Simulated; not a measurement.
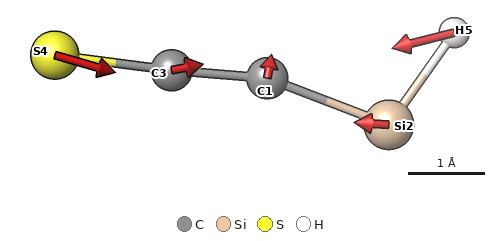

This is a relaxation of C2HSSi (multiplicity 2). The starting structure is drawn; red arrows show the displacements, magnified 20 times. The two geometries are superimposed by the best rigid fit.

A ball-and-stick model, seen at a tilt.



The calculation used UKS PBE0-D4/def2-TZVP. (force threshold 0.005 eV/Å; at most 200 steps)

Describe the change and its energy.

Answer. The atom that moves furthest after the best rigid fit is H5 (0.044 Å). By element the largest moves are H 0.044 Å, S 0.043 Å, Si 0.024 Å, C 0.023 Å. Some distances before and after: Si2–H5 1.533 → 1.512 Å, C3–S4 1.584 → 1.564 Å, C1–Si2 1.739 → 1.718 Å, C1–C3 1.293 → 1.274 Å. Over 7 geometry steps the energy falls by 0.87 kcal/mol. The largest force component goes from 0.98 to 0.0024 eV/Å.

The PBE0-D4/def2-TZVP run behind this (5 atoms in its input) needed 43 s of wall time on 2 threads of Arm Neoverse V1. The host was shared, and the program was a development build.
